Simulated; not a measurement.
# Graphene on SnS2: bands of a van der Waals stack

Wanted: the spectral function of graphene on SnS2 in each sheet's zone. Spin–orbit coupling is left out of the bands unless a step names it.

Calculated with an electronic-structure code; DFT, PBEsol, plane-wave PAW, default files, scalar-relativistic.

### 1. Starting point

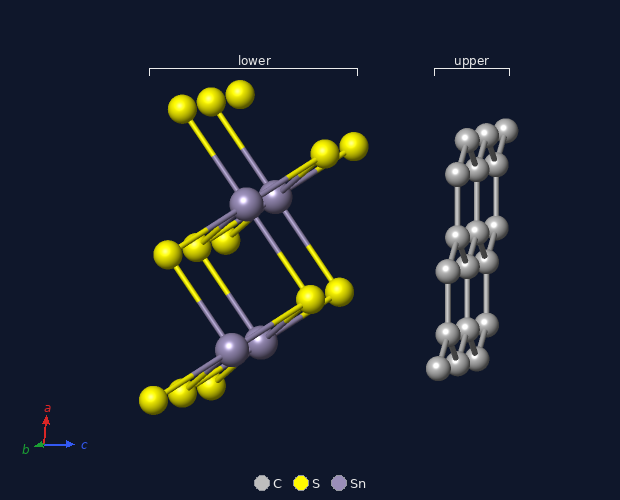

The starting structure, seen from the side, with the c axis across the page (carbon light grey, sulfur yellow, tin purple). Bonds to atoms that aren't drawn are left out. Some periodic images of atoms are drawn too.

The cell holds 30 atoms: 18 C, 8 S and 4 Sn. Cell: a = 7.360 Å, b = 7.360 Å, c = 20.272 Å, α = 90.0°, β = 90.0°, γ = 120.0°. It derives from C and SnS2. How the cell was made: stack; lower: SnS2; upper: graphene; cells lower: 4; cells upper: 9; strain percent: 0.11. Regions: upper, 18 atoms (18 C); lower, 12 atoms (8 S and 4 Sn). Vacuum lies along c.

### 2. Relaxation

Levels and vacuum steps follow bond lengths, so the atoms are relaxed first. A dipole correction cancels the field between unlike faces. A dispersion term is on, which sets the spacing of the sheets.

Contents of input.yaml:

```yaml
crystal:
  lattice:
    - [7.35984688, 0.0, 0.0]
    - [-3.67992344, 6.373814366, 0.0]
    - [0.0, 0.0, 20.272064295]
  atoms:
    - { symbol: C, position: [0.11111, 0.22222, 0.654697228] }
    - { symbol: C, position: [0.11111, 0.555553333, 0.654697228] }
    - { symbol: C, position: [0.11111, 0.888886667, 0.654697228] }
    - { symbol: C, position: [0.444443333, 0.22222, 0.654697228] }
    - { symbol: C, position: [0.444443333, 0.555553333, 0.654697228] }
    - { symbol: C, position: [0.444443333, 0.888886667, 0.654697228] }
    - { symbol: C, position: [0.777776667, 0.22222, 0.654697228] }
    - { symbol: C, position: [0.777776667, 0.555553333, 0.654697228] }
    - { symbol: C, position: [0.777776667, 0.888886667, 0.654697228] }
    - { symbol: C, position: [0.222223333, 0.111113333, 0.654697228] }
    - { symbol: C, position: [0.222223333, 0.444446667, 0.654697228] }
    - { symbol: C, position: [0.222223333, 0.77778, 0.654697228] }
    - { symbol: C, position: [0.555556667, 0.111113333, 0.654697228] }
    - { symbol: C, position: [0.555556667, 0.444446667, 0.654697228] }
    - { symbol: C, position: [0.555556667, 0.77778, 0.654697228] }
    - { symbol: C, position: [0.88889, 0.111113333, 0.654697228] }
    - { symbol: C, position: [0.88889, 0.444446667, 0.654697228] }
    - { symbol: C, position: [0.88889, 0.77778, 0.654697228] }
    - { symbol: S, position: [0.333333334, 0.166666666, 0.489445187] }
    - { symbol: S, position: [0.333333334, 0.666666666, 0.489445187] }
    - { symbol: S, position: [0.833333334, 0.166666666, 0.489445187] }
    - { symbol: S, position: [0.833333334, 0.666666666, 0.489445187] }
    - { symbol: Sn, position: [0.166666666, 0.333333334, 0.417382565] }
    - { symbol: Sn, position: [0.166666666, 0.833333334, 0.417382565] }
    - { symbol: Sn, position: [0.666666666, 0.333333334, 0.417382565] }
    - { symbol: Sn, position: [0.666666666, 0.833333334, 0.417382565] }
    - { symbol: S, position: [0.0, 0.0, 0.345302772] }
    - { symbol: S, position: [0.0, 0.5, 0.345302772] }
    - { symbol: S, position: [0.5, 0.0, 0.345302772] }
    - { symbol: S, position: [0.5, 0.5, 0.345302772] }
kpoints:
  mp_grid: { grid: [3, 3, 1] }
scf:
  occupations: { method: fermi_dirac, width: 0.05 }
  n_extra_bands: 22
hamiltonian:
  xc: pbesol
  pseudopotentials: { kind: paw }
  dispersion: d3bj
output:
  forces: true
  write_potential: true
  volumetric_format: []
efield:
  axis: 3
  dipole_correction: true
relax:
  f_tol: 0.03
  max_steps: 45
```

Run with:

```sh
$ dft run input.yaml --threads 4 --pin off --max-ram 20480MiB --backend cpu --events-out ev --progress --plain --runs-dir out
```

Numbers of over 12 decimals in the logs are rounded to 6 here.

The log of the run:

```text
Warning: the atoms were moved onto the symmetric positions of the space group found under crystal.symmetry.tolerance 1.0e-5 (fractional; no operation is sought that the atoms, as they stand in a round, miss by more than twice it, and no atom is moved by as much as it), and the run uses the moved positions. Before a round's move an operation carried an atom to 2.45e-5 Å from where it should land, the largest such dist [...]
scf.n_extra_bands = 22 over 88 filled bands (N_el = 176.0): the run solves 110 bands
Engine: dft, aarch64-unknown-linux-gnu
Pseudopotentials: kind: paw
Pseudopotential: C, paw, valence charge 4, recommended cutoff 420 eV (normal), C.paw
Pseudopotential: S, paw, valence charge 6, recommended cutoff 420 eV (normal), S.paw
Pseudopotential: Sn, paw, valence charge 14, recommended cutoff 420 eV (normal), Sn.paw
Functional definition: PBEsol
  exchange = pbesol_x
  correlation = pbesol_c
Crystal: 30 atoms, lattice volume = 950.969 Å³
Basis set: ecut = 420 eV, 18583 PW (Γ), exchange–correlation on 100×100×288 points (8 copies of the dense FFT grid, shifted against one another)
Bands: 110, of which v1, the nominal top of the filled ones, is band 88 counted from 1 (87 counted from 0)
Symmetry: 6 space group operations
Space group: P3m1 (ITA 156), of the structure as read, at distance tolerance 9.8e-5 Å
k-points: 3 of 9 (time reversal used)
Non-local potential: C, projectors of the file, l = 0: 2, l = 1: 2, l = 2: 1
Non-local potential: S, projectors of the file, l = 0: 2, l = 1: 2, l = 2: 2
Non-local potential: Sn, projectors of the file, l = 0: 2, l = 1: 2, l = 2: 2, l = 3: 2
PAW form: soft (Blöchl's): semilocal exchange-correlation on the pseudo side does not see the compensation charge
PAW frozen core: C, regenerated for the run's functional, and the local potential with it (the file was generated under x = pbe(κ = 0.804, μ = 0.219515), c = pbe(β = 0.066725))
PAW frozen core: S, regenerated for the run's functional, and the local potential with it (the file was generated under x = pbe(κ = 0.804, μ = 0.219515), c = pbe(β = 0.066725))
PAW frozen core: Sn, regenerated for the run's functional, and the local potential with it (the file was generated under x = pbe(κ = 0.804, μ = 0.219515), c = pbe(β = 0.066725))
PAW one-centre angular grid: C, 110 points (default); XC on 64 Gauss nodes
PAW one-centre angular grid: S, 110 points (default); XC on 64 Gauss nodes
PAW one-centre angular grid: Sn, 590 points (default); XC on 64 Gauss nodes
Initial density: superposition of atomic densities (neutral atoms: chi_scale 0, normalization atom), corrected by the library's trained network
Initial wavefunctions: pseudopotential atomic-orbital guess
Functional: x = pbesol(κ = 0.804, μ = 0.123457), c = pbesol(β = 0.046)
SCF iter   1: F=—  HF=-35327.558512 eV  |F-HF|=—  |Δ(HF+E_count)|=         —  Δρ=3.55e-3  dr2=3.53e-1  ethr=1.77e-3  p=0.375 e·Å  D=7.14e-2 V/Å  ΔV_dip=-1.45 eV  dr2_dipole=1.13e-1  V_vac-E_F(+/−)=4.16/5.61 eV  ⟨swp⟩=7.7  Hψ=1538  notcnv=0  defer=18
efield: sawtooth ramp at fractional position 0.9500 (placed from the atoms, in the widest stretch of the axis that holds none; the zero of the levels goes with the place), width 0.1000; the density the first Hamiltonian is built on has a dipole p = 0.375 e·Å; the dipole correction subtracts the counter field D = 7.14e-2 V/Å, which shifts the + side's vacuum level by -1.45 eV against the − side's; the planar-averaged density in the ramp window peaks in size at 1.4e-4 e/Å³
preconditioner: auto → LDOS  [metal: Δε(μ)=0.001 eV  Ē_g=14.385 eV  σ=0.050 eV  W_gap=0.00  n_scr=138 (ndim 8)  ℏωp=16.0 eV  f_vac=0.524  D(μ)=4.47/eV (n_scr^D=4)  β→1.0]
SCF iter   2: F=—  HF=-35328.036051 eV  |F-HF|=—  |Δ(HF+E_count)|=   4.78e-1  Δρ=5.62e-3  dr2=2.87e0  ethr=2.01e-4  p=-0.107 e·Å  D=-2.04e-2 V/Å  ΔV_dip=0.41 eV  dr2_dipole=1.41e0  V_vac-E_F(+/−)=5.18/4.77 eV  ⟨swp⟩=5.0  Hψ=819  notcnv=0  defer=40  recentre
SCF iter   3: F=—  HF=-35327.475358 eV  |F-HF|=—  |Δ(HF+E_count)|=   5.61e-1  Δρ=1.69e-3  dr2=3.25e-2  ethr=2.01e-4  p=0.271 e·Å  D=5.16e-2 V/Å  ΔV_dip=-1.05 eV  dr2_dipole=2.23e-4  V_vac-E_F(+/−)=4.31/5.36 eV  ⟨swp⟩=4.3  Hψ=645  notcnv=0  defer=29
SCF iter   4: F=—  HF=-35327.472201 eV  |F-HF|=—  |Δ(HF+E_count)|=   3.16e-3  Δρ=7.04e-4  dr2=1.44e-2  ethr=1.84e-5  p=0.265 e·Å  D=5.04e-2 V/Å  ΔV_dip=-1.02 eV  dr2_dipole=6.18e-3  V_vac-E_F(+/−)=4.32/5.34 eV  ⟨swp⟩=2.0  Hψ=543  notcnv=0  defer=29
SCF iter   5: F=—  HF=-35327.474525 eV  |F-HF|=—  |Δ(HF+E_count)|=   2.32e-3  Δρ=3.63e-4  dr2=2.45e-2  ethr=8.19e-6  p=0.291 e·Å  D=5.54e-2 V/Å  ΔV_dip=-1.12 eV  dr2_dipole=1.22e-2  V_vac-E_F(+/−)=4.29/5.41 eV  ⟨swp⟩=2.3  Hψ=340  notcnv=0  defer=29
SCF iter   6: F=—  HF=-35327.472936 eV  |F-HF|=—  |Δ(HF+E_count)|=   1.59e-3  Δρ=1.50e-4  dr2=1.81e-3  ethr=8.19e-6  p=0.272 e·Å  D=5.18e-2 V/Å  ΔV_dip=-1.05 eV  dr2_dipole=7.09e-4  V_vac-E_F(+/−)=4.31/5.37 eV  ⟨swp⟩=1.3  Hψ=311  notcnv=0  defer=29
SCF iter   7: F=—  HF=-35327.472947 eV  |F-HF|=—  |Δ(HF+E_count)|=   1.12e-5  Δρ=3.13e-5  dr2=2.58e-5  ethr=1.03e-6  p=0.274 e·Å  D=5.22e-2 V/Å  ΔV_dip=-1.06 eV  dr2_dipole=1.05e-5  V_vac-E_F(+/−)=4.31/5.37 eV  ⟨swp⟩=2.0  Hψ=391  notcnv=0  defer=29
SCF iter   8: F=-35327.472951 eV  HF=-35327.472950 eV  |F-HF|=1.42e-6  |Δ(HF+E_count)|=   2.76e-6  Δρ=7.55e-6  dr2=8.60e-7  ethr=1.28e-8  p=0.275 e·Å  D=5.23e-2 V/Å  ΔV_dip=-1.06 eV  dr2_dipole=1.05e-7  V_vac-E_F(+/−)=4.31/5.37 eV  ⟨swp⟩=12.7  Hψ=2970  notcnv=0
SCF 1 converged in 8 iterations: F = -35327.472951 eV  dr2 = 8.60e-7
  greatest PAW one-centre occupation: 0.994 electrons in one spin orbital (limit 2), on the Sn atom at site 22 (counted from 0), in its partial waves of l = 2
relax step   1: F+E_penalty+E_count = -35327.47295144 eV  Δ(F+E_penalty+E_count) = +0.000e0 eV  max|allowed force component| = 7.330e-2 eV/Å  Δτ_max = 0.0000 Å  (8 SCF iters, dr2 threshold 2.25e-5 eV, accepted)
Initial density: handed on by an earlier stage of this run
Initial wavefunctions: those handed on with the density
iter 1 solved again at ethr=7.81e-4 eV; its pass at ethr=3.10e-3 eV (dr2=1.37e0 eV) is discarded
SCF iter   1: F=—  HF=-35327.880988 eV  |F-HF|=—  |Δ(HF+E_count)|=         —  Δρ=1.38e-2  dr2=1.42e0  ethr=7.81e-4  p=0.275 e·Å  D=5.23e-2 V/Å  ΔV_dip=-1.06 eV  dr2_dipole=1.98e-3  V_vac-E_F(+/−)=4.32/5.38 eV  ⟨swp⟩=1.0  Hψ=1522  notcnv=0  defer=23
[...]
SCF iter   3: F=—  HF=-35327.480850 eV  |F-HF|=—  |Δ(HF+E_count)|=   1.01e-2  Δρ=1.73e-4  dr2=2.56e-4  ethr=2.55e-5  p=0.271 e·Å  D=5.15e-2 V/Å  ΔV_dip=-1.04 eV  dr2_dipole=3.14e-5  V_vac-E_F(+/−)=4.31/5.36 eV  ⟨swp⟩=2.0  Hψ=475  notcnv=0  defer=29
SCF iter   4: F=—  HF=-35327.480835 eV  |F-HF|=—  |Δ(HF+E_count)|=   1.55e-5  Δρ=5.92e-5  dr2=1.01e-4  ethr=1.46e-7  p=0.268 e·Å  D=5.11e-2 V/Å  ΔV_dip=-1.04 eV  dr2_dipole=2.29e-5  V_vac-E_F(+/−)=4.32/5.35 eV  ⟨swp⟩=2.7  Hψ=522  notcnv=0  defer=29
SCF iter   5: F=—  HF=-35327.480830 eV  |F-HF|=—  |Δ(HF+E_count)|=   4.86e-6  Δρ=9.88e-6  dr2=1.10e-6  ethr=5.76e-8  p=0.269 e·Å  D=5.12e-2 V/Å  ΔV_dip=-1.04 eV  dr2_dipole=9.46e-8  V_vac-E_F(+/−)=4.32/5.36 eV  ⟨swp⟩=2.0  Hψ=433  notcnv=0  defer=29
SCF iter   6: F=—  HF=-35327.480975 eV  |F-HF|=—  |Δ(HF+E_count)|=   1.46e-4  Δρ=4.01e-6  dr2=2.88e-7  ethr=5.68e-11  p=0.269 e·Å  D=5.12e-2 V/Å  ΔV_dip=-1.04 eV  dr2_dipole=1.26e-8  V_vac-E_F(+/−)=4.32/5.36 eV  ⟨swp⟩=11.3  Hψ=2800  notcnv=0
SCF iter   7: F=-35327.480976 eV  HF=-35327.480976 eV  |F-HF|=1.06e-7  |Δ(HF+E_count)|=   2.61e-7  Δρ=1.30e-6  dr2=2.49e-8  ethr=5.68e-11  p=0.269 e·Å  D=5.12e-2 V/Å  ΔV_dip=-1.04 eV  dr2_dipole=6.17e-11  V_vac-E_F(+/−)=4.32/5.36 eV  ⟨swp⟩=10.0  Hψ=2551  notcnv=0
SCF 5 converged in 7 iterations: F = -35327.480976 eV  dr2 = 2.49e-8
relax step   5: F+E_penalty+E_count = -35327.48097580 eV  Δ(F+E_penalty+E_count) = -2.160e-3 eV  max|allowed force component| = 2.519e-2 eV/Å  Δτ_max = 0.0307 Å  (7 SCF iters, accepted)
NSCF: frozen V_eff on 3 k-points
the band table was solved once a step of the walk had ended and its energy, with any forces and stress, was formed, with the checks that follow a solve (1956 applications of the Hamiltonian). They found nothing against the state; the energy, forces and stress were not computed again (output.eigenvalues in the input reference)
WARN: The output density's exchange-correlation potential varies sharply where the density is thin. Do not read a vacuum level from v_tot or v_xc, or from such a field of the output density. On a cell that repeats whose density bears no net charge and no dipole along the vacuum's axis use v_es (v_loc + v_h of the components); under efield.dipole_correction with no amplitude use v_es + v_field, which holds any externa [...]
SCF converged after 7 iterations
Free energy (F): -35327.480976 eV
Harris-Foulkes:  -35327.480976 eV  (|F-HF|=1.06e-7)
Internal energy: -35327.435419 eV  (E = F + TS)
E sigma→0 (E₀):  -35327.458197 eV
Entropy (-TS):   -0.045557 eV (-1.519 meV/atom)
Fermi energy:    0.708967 eV
Dipole field:    D = 0.051193 V/Å  (p = 0.269040 e·Å, saw-weighted, corrected)
Work function:   Φ+ = 4.3189 eV   Φ− = 5.3567 eV
Levels:          The Fermi level and band energies are counted from a zero that moves with the ramp; work functions are not
--- Per-component energies (eV) ---
  E_band       = -1816.219071
  E_kinetic    = 3238.675337
  E_local      = -75455.462642  (includes V_loc(G=0)·N_el)
  E_nonlocal   = 610.468241
  E_hartree    = 36777.876242
  E_xc         = -3134.166307
  E_vxc        = -2142.067630  (∫ρ·V_xc dr)
  E_paw        = -22676.429350  (= ΣΔE_a)
  E_vpaw       = -1620.839135  (= ΣTr[D̂ρ^β])
  E_aug_tail   = 0.000161  (compensation charges beyond the density's cutoff)
  E_efield     = 0.006887  (sawtooth field / dipole correction)
  E_vefield    = -2.753644  (∫n·V_field dr)
  E_ewald      = 25313.585639
  E_disp       = -4.004389  (pairwise vdW)
  E_core_change = 2.014763  (= ΣΔE_core)
  E_smearing   = -0.045557  (= −TS)
  E_closure    = 0.000000  (closes the sum)
  Σ components = -35327.480976   (vs F -35327.480976, Δ=0.00e0)
--- Forces (eV/Å), atoms counted from 1 ---
  atom   1  C      0.00000000     0.00277692    -0.00210958
  atom   2  C     -0.00103954    -0.00060018     0.00290686
  atom   3  C      0.00240488    -0.00138846    -0.00210958
  atom   4  C      0.00017562     0.00010139    -0.00001033
  atom   5  C      0.00103954    -0.00060018     0.00290686
  atom   6  C      0.00000000     0.00120035     0.00290686
  atom   7  C     -0.00017562     0.00010139    -0.00001033
  atom   8  C      0.00000000    -0.00020278    -0.00001033
  atom   9  C     -0.00240488    -0.00138846    -0.00210958
  atom  10  C     -0.00027452    -0.00015849     0.00006310
  atom  11  C      0.00000000    -0.00152606     0.00245647
  atom  12  C     -0.00132161     0.00076303     0.00245647
  atom  13  C      0.00000000    -0.00261165    -0.00196706
  atom  14  C     -0.00226176     0.00130583    -0.00196706
  atom  15  C      0.00132161     0.00076303     0.00245647
  atom  16  C      0.00027452    -0.00015849     0.00006310
  atom  17  C      0.00226176     0.00130583    -0.00196706
  atom  18  C      0.00000000     0.00031698     0.00006310
  atom  19  S     -0.00744825    -0.00430025    -0.01197987
  atom  20  S      0.00000000     0.00000000     0.00810078
  atom  21  S      0.00744825    -0.00430025    -0.01197987
  atom  22  S      0.00000000     0.00860050    -0.01197987
  atom  23  Sn     0.00000000     0.02518534     0.01564720
  atom  24  Sn     0.02181114    -0.01259267     0.01564720
  atom  25  Sn     0.00000000     0.00000000    -0.00076371
  atom  26  Sn    -0.02181114    -0.01259267     0.01564720
  atom  27  S      0.00000000    -0.00000000     0.00943997
  atom  28  S     -0.00700865    -0.00404644    -0.01058675
  atom  29  S      0.00000000     0.00809289    -0.01058675
  atom  30  S      0.00700865    -0.00404644    -0.01058675
  max |Σ_I F_I| component: 3.72e-5 eV/Å
--- Band table (eV) ---
  k-point 0: bands = [... 84 lower, -0.9046, -0.9046, 0.7352, 0.7352, 0.7471, 0.7471, 0.7738, 0.7774, ... 18 higher]
  k-point 1: bands = [... 84 lower, -0.9650, -0.9238, -0.8875, -0.7953, 1.2663, 1.6715, 1.6721, 2.1138, ... 18 higher]
  k-point 2: bands = [... 84 lower, -1.2879, -1.0581, -1.0320, -0.9815, 1.9457, 1.9953, 2.0496, 2.0988, ... 18 higher]
--- Relaxed structure (5 steps of the walk, 3 accepted, 0 SCFs on fresh bases) ---
  F+E_penalty+E_count = -35327.48097580 eV   max|allowed force component| = 2.519e-2 eV/Å
  atoms:
    - { symbol: C, position: [0.111090, 0.222180, 0.653394] }
    - { symbol: C, position: [0.111071, 0.555536, 0.652580] }
    - { symbol: C, position: [0.111090, 0.888910, 0.653394] }
    - { symbol: C, position: [0.444439, 0.222219, 0.653608] }
    - { symbol: C, position: [0.444464, 0.555536, 0.652580] }
    - { symbol: C, position: [0.444464, 0.888929, 0.652580] }
    - { symbol: C, position: [0.777781, 0.222219, 0.653608] }
    - { symbol: C, position: [0.777781, 0.555561, 0.653608] }
    - { symbol: C, position: [0.777820, 0.888910, 0.653394] }
    - { symbol: C, position: [0.222225, 0.111113, 0.653626] }
    - { symbol: C, position: [0.222202, 0.444404, 0.652591] }
    - { symbol: C, position: [0.222202, 0.777798, 0.652591] }
    - { symbol: C, position: [0.555576, 0.111152, 0.653367] }
    - { symbol: C, position: [0.555576, 0.444424, 0.653367] }
    - { symbol: C, position: [0.555596, 0.777798, 0.652591] }
    - { symbol: C, position: [0.888887, 0.111113, 0.653626] }
    - { symbol: C, position: [0.888848, 0.444424, 0.653367] }
    - { symbol: C, position: [0.888887, 0.777775, 0.653626] }
    - { symbol: S, position: [0.333758, 0.166879, 0.491658] }
    - { symbol: S, position: [0.333333, 0.666667, 0.491643] }
    - { symbol: S, position: [0.833121, 0.166879, 0.491658] }
    - { symbol: S, position: [0.833121, 0.666242, 0.491658] }
    - { symbol: Sn, position: [0.166551, 0.333101, 0.419503] }
    - { symbol: Sn, position: [0.166551, 0.833449, 0.419503] }
    - { symbol: Sn, position: [0.666667, 0.333333, 0.419389] }
    - { symbol: Sn, position: [0.666899, 0.833449, 0.419503] }
    - { symbol: S, position: [4.8423867889754355e-19, 0, 0.347662] }
    - { symbol: S, position: [0.000147109, 0.500074, 0.347799] }
    - { symbol: S, position: [0.499926, -0.000147109, 0.347799] }
    - { symbol: S, position: [0.499926, 0.500074, 0.347799] }
```

Wall time 51 s (4 threads of Arm Neoverse V1, shared host); peak memory 1.8 GiB.

Step by step:

| step | energy less that of the first step (eV) | largest force component (eV/Å) |
| --- | --- | --- |
| 1 | 0.0000 | 0.0733 |
| 2 | 0.0167 | 0.1429 |
| 3 | 0.0014 | 0.2299 |
| 4 | -0.0059 | 0.0125 |
| 5 | -0.0080 | 0.0252 |

Relaxation steps 2, 3 were tried and not accepted.

The run keeps the 6 symmetry operations that it works with, so distortions that break them were not tested.

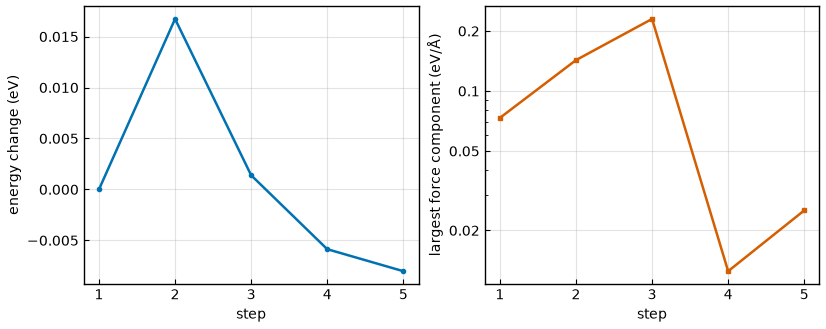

Energy and largest force along the relaxation.

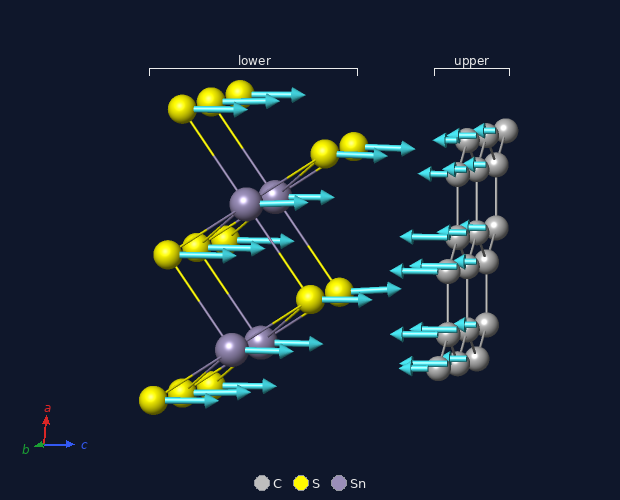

Displacements in the relaxation, exaggerated; the longest in the cell stands for 0.05 Å. Bonds to atoms that aren't drawn are left out. Some periodic images of atoms are drawn too.

The atoms that moved most (Å):

| atom | dx | dy | dz | length |
| --- | --- | --- | --- | --- |
| S30 | -0.001 | 0.000 | 0.051 | 0.051 |
| S28 | 0.001 | 0.000 | 0.051 | 0.051 |
| S29 | 0.000 | -0.001 | 0.051 | 0.051 |
| S27 | 0.000 | 0.000 | 0.048 | 0.048 |
| S21 | -0.002 | 0.001 | 0.045 | 0.045 |
| S22 | 0.000 | -0.003 | 0.045 | 0.045 |
| S19 | 0.002 | 0.001 | 0.045 | 0.045 |
| S20 | 0.000 | 0.000 | 0.045 | 0.045 |

Numbers from this step:

| Property | Result |
| --- | --- |
| free energy | -35327.4810 eV |
| energy at zero smearing | -35327.4582 eV |
| smearing term TS | 0.04556 eV |
| Fermi energy | 0.7090 eV |
| symmetry operations | 6 |
| work function, upper face | 4.319 eV |
| work function, lower face | 5.357 eV |

The relaxation ends 0.3 meV an atom lower, with a largest force component of 0.025 eV/Å.

[end of part 1 of 4]

[Logs are printed without paths, hosts, clocks, repeated set-up lines and the standing remarks that a program may print on its own settings, such as how far it seeks lower states.]

[Hosts, paths, dates, database ids (printed as entryN), source tags and the programs' standing remarks are cut or masked in the printed files.]

[Maps of the electrostatic potential energy from the program leave out the sawtooth potential of an applied field or a dipole correction, so their vacuum need not be flat; work functions include it.]
